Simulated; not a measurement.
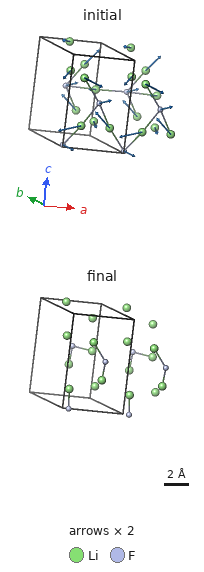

The structure of solid Li4F (a generated structure, set up in P1) (coarse preliminary run) before (top) and after (bottom) a relaxation, at one scale. The blue arrows give the displacements (the part carried along by the change of the cell is left out), 2 times their true length.

Style: ball-and-stick. Shown: the cell of the calculation, repeated 2 × 1 × 1 with one cell outlined, slightly off an axis.

Theory: DFT PBE, scalar-relativistic, plane waves, PAW.

The input:
```yaml
crystal:
  lattice:
    - [5.213872432, -0.0471838637, 0.0015670428]
    - [-2.5949668589, -1.4780740908, -5.5445500796]
    - [-0.0817248493, 8.8923277875, 0.0322317709]
  atoms:
    - { symbol: Li, position: [0.4789465168, -0.0207283551, 0.9845598205] }
    - { symbol: Li, position: [-0.0093846937, -0.0254892967, 0.5015028712] }
    - { symbol: Li, position: [0.2419319066, 0.0364115453, 0.7546335763] }
    - { symbol: Li, position: [0.7236096392, -0.0028921698, 0.2535088448] }
    - { symbol: Li, position: [0.7665218107, -0.0122138955, 0.7560616289] }
    - { symbol: Li, position: [0.2687484453, 0.0168073348, 0.2430506395] }
    - { symbol: Li, position: [0.2725744862, 0.5024610637, 0.7480324662] }
    - { symbol: Li, position: [0.7259812564, 0.4673161548, 0.2353569015] }
    - { symbol: F, position: [0.5103825035, 0.0023828076, 0.5053689321] }
    - { symbol: F, position: [1.0206881291, 1.0359448109, 1.0179243189] }
basis:
  ecutwfc: 420
kpoints:
  mp_grid: { grid: [6, 6, 4] }
hamiltonian:
  xc: pbe
scf:
  occupations: { method: gaussian, width: 0.2 }
  lower_state_search: "off"
output:
  forces: true
  stress: true
  eigenvalues: true
relax:
  adjacent_minimum: "off"
  f_tol: 0.025
  max_steps: 60
  cell: { stress_tol: 0.25 }
```

Launched with:
```bash
dft run input.yaml --threads 1 --pin off --max-ram 2560MiB --backend cpu --events-out ev --progress --plain --runs-dir out
```

### Describe what moved and what it gained.

The run was cut off at its time limit before the relaxation converged, so the last structure is only a point on the way. The energy falls by 468 meV per atom in 8 geometry steps. Largest force component: 0.89 eV/Å at the start, 0.67 eV/Å at the end. Pressure: −0.18 GPa at the start and 0.29 GPa at the end. Li6 moves most relative to the cell: 1.09 Å along [−3 1 −1]. By element the largest moves are Li 1.09 Å, F 0.56 Å. The volume changes by −3.8 %, with a 5.214 → 5.152 Å (−1.2 %), b 6.298 → 6.054 Å (−3.9 %), c 8.893 → 9.056 Å (+1.8 %), α 103.5° → 104.4°, γ 114.2° → 114.3°. Some distances before and after: Li6–F9 2.669 → 4.129 Å, Li4–F10 2.626 → 4.085 Å, Li1–F10 2.569 → 1.703 Å, Li1–F10 (another image) 2.699 → 3.557 Å. The space group stays P1 (No. 1). Cost: 9 min on 1 thread of Arm Neoverse V1, on a shared host, peak memory 0.72 GiB.
